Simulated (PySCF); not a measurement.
## Frequency calculation, with input and output: H₃F₃

H₃F₃, computed with PBE0-D3(BJ)/def2-SVPD harmonic vibrations by differences of gradients, gas phase (PySCF 2.14.0).

The geometry comes from this level: PBE0-D3(BJ)/def2-SVPD.

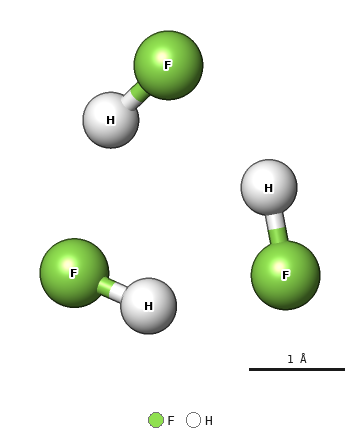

**Figure 1.** The structure as given in the input (ball-and-stick view, seen at a tilt).

## The input
```
{"job": {"kind": "irdft", "xc": "PBE0", "basis": "def2-SVPD", "disp": "d3bj", "grid": 2}, "charge": 0, "multiplicity": 1, "parts": [{"atoms": "0-1", "charge": 0, "multiplicity": 1}, {"atoms": "2-3", "charge": 0, "multiplicity": 1}, {"atoms": "4-5", "charge": 0, "multiplicity": 1}]}
F     -0.086181    -0.216496     0.445464
H     -0.883274     0.275428     0.546276
F     -0.828552    -1.142481     2.713583
H     -0.296412    -1.024842     1.945128
F     -2.256728     0.614923     1.519643
H     -1.992245     0.004648     2.186432
```

The first line tells a small driver script what to run in PySCF; the rest is the geometry in Å.

Hardware: 1 CPU thread, shared host.

Run as:
```bash
OMP_NUM_THREADS=1 python <driver script> task.json out
```

## Log
```
coarse grid: 5120 points
cycle   1  E = -300.7613082448  dE = -1.027e-01  |g| = 6.692e-01  |ddm| = 1.858e+00
cycle   2  E = -300.7225297786  dE =  3.878e-02  |g| = 8.512e-01  |ddm| = 9.407e-01
cycle   3  E = -300.8338967535  dE = -1.114e-01  |g| = 3.784e-02  |ddm| = 4.992e-01
cycle   4  E = -300.8341219535  dE = -2.252e-04  |g| = 3.217e-03  |ddm| = 2.566e-02
cycle   5  E = -300.8341236706  dE = -1.717e-06  |g| = 2.960e-04  |ddm| = 3.473e-03
final grid: 50928 points
cycle   6  E = -300.8647238686  dE = -5.900e-05  |g| = 2.102e-03  |ddm| = 3.280e-02
cycle   7  E = -300.8647243361  dE = -4.676e-07  |g| = 1.975e-03  |ddm| = 2.453e-03
cycle   8  E = -300.8647249111  dE = -5.750e-07  |g| = 3.809e-04  |ddm| = 1.331e-03
cycle   9  E = -300.8647249367  dE = -2.553e-08  |g| = 4.738e-05  |ddm| = 2.685e-04
cycle  10  E = -300.8647249370  dE = -2.816e-10  |g| = 2.811e-05  |ddm| = 4.557e-05
```

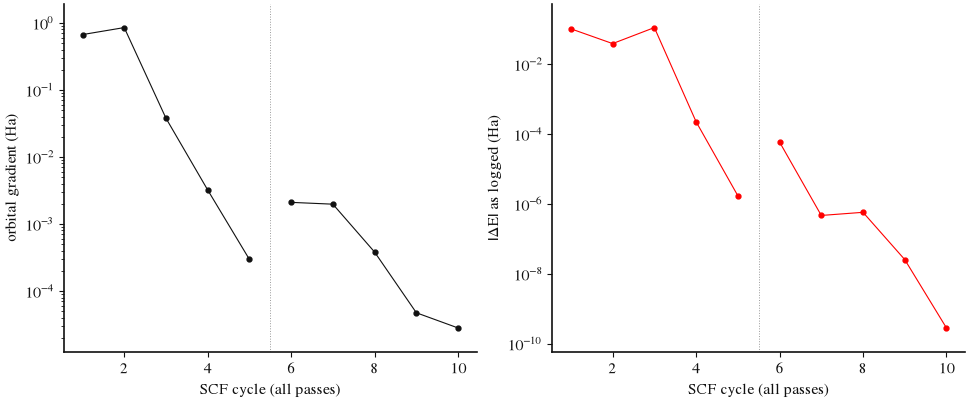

**Figure 2.** Convergence of the self-consistent field: orbital gradient and size of the energy change against the SCF cycle. The dotted line marks the change from a coarse to the final integration grid. The first 5 cycles use a coarse grid, the final grid takes over at cycle 6, and the field converges after 10 cycles in all.

```
converged SCF energy = -300.8647249370

mode    cm-1     km/mol
  1     219.6     25.07
  2     220.0     24.76
  3     236.3      0.01
  4     537.4      0.04
  5     540.0      0.01
  6     649.7    376.29
  7     652.2    376.77
  8     748.9    383.94
  9    1034.4      0.00
 10    3611.3      0.15
 11    3760.7    839.16
 12    3763.3    838.87
```

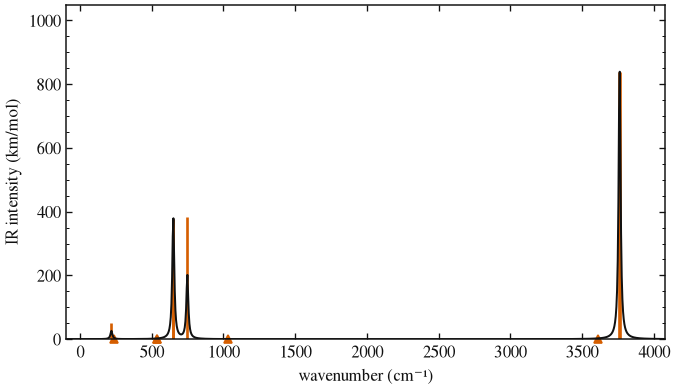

**Figure 3.** Harmonic infrared spectrum, unscaled: sticks (degenerate modes added up, dark ones marked on the axis) with a Lorentzian envelope of 16 cm⁻¹ full width, scaled to the tallest stick. 12 modes from 220 to 3763 cm⁻¹, none imaginary. The strongest line is at 3761 cm⁻¹ (839 km/mol). All modes, in cm⁻¹ (km/mol): 220 (25), 220 (25), 236 (0.0), 537 (0.0), 540 (0.0), 650 (376), 652 (377), 749 (384), 1034 (0.0), 3611 (0.1), 3761 (839), 3763 (839).

## Summary

- outcome: converged
- total energy: −300.864725 hartree
- wall time: 82 s
- peak memory: 0.48 GiB

Hardware used: one thread of Arm Neoverse V1. The machine was shared with other jobs.
